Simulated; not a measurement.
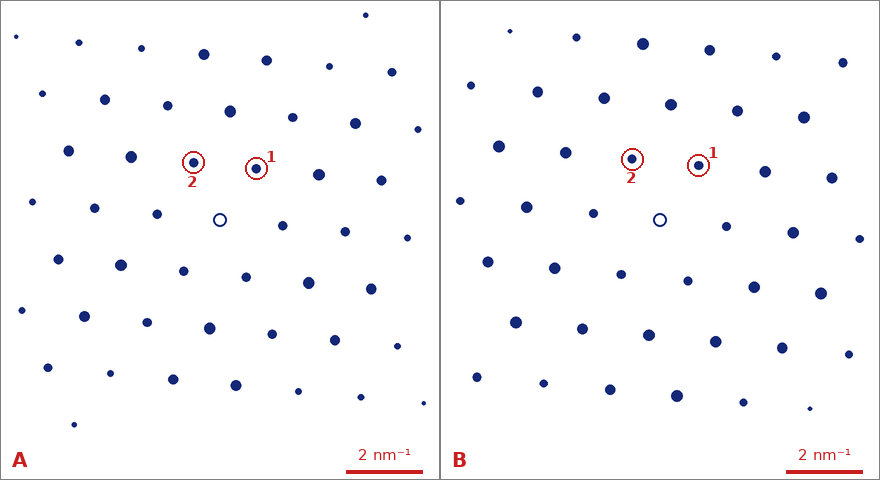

Kinematic electron diffraction patterns (300 kV, B = 0.5 Å², same scale) along [001] of the run's own cell, for the start and the end of one relaxation of CdP3 with DFT PBE, scalar-relativistic, plane waves, PAW. k mesh 6×6×8. The start is a generated model structure, and the relaxation ends in the nearest stationary point of its symmetry, not necessarily the ground state. Spot 1 is -1 1 0 and spot 2 is -1 0 0 in both.

Start structure:

```
Cd P
1.0
     6.50749    0.00000    0.00000
    -3.25374    5.63565    0.00000
     0.00000    0.00000    4.81730
Cd P
2 6
Direct
  0.33333 0.66667 0.25000
  0.66667 0.33333 0.75000
  0.95313 0.17648 0.25000
  0.77665 0.95313 0.75000
  0.82352 0.77665 0.25000
  0.04687 0.82352 0.75000
  0.22335 0.04687 0.25000
  0.17648 0.22335 0.75000
```

Question: Which pattern belongs to the start structure, and which to the relaxed one?

Answer: B is the start: its cell gives d(1) = 5.636 Å, d(2) = 5.636 Å and an angle of 60.0°. A is the relaxed structure, with d(1) = 5.997 Å (+6.4 %), d(2) = 5.997 Å (+6.4 %) and 60.0°.

Question: Name reflections whose intensity changes strongly on relaxation.

Answer: 0 2 0 goes from 80 to 37 % of the strongest spot.

Question: What did the relaxation do to the structure and the energy?

Answer: The volume changed by +20.2 % to 26.55 Å³ an atom; with the mean shift removed, the atoms moved by up to 0.13 Å relative to the cell; the space group stayed P6_3/m (No. 176); the free energy fell by 34 meV an atom. Relaxed cell: a = 6.924 Å, b = 6.924 Å, c = 5.116 Å, α = 90.00°, β = 90.00°, γ = 120.00°.

Run time: the PBE cell relaxation behind this (8 atoms in its input) took 6 min (wall time) on one thread of Arm Neoverse V1, with a peak memory of 0.6 GiB. The command was `dft run input.yaml --threads 1 --pin off --max-ram 2560MiB --backend cpu --events-out ev --progress --plain --runs-dir out`. The host was shared with other jobs. The program was a development build.
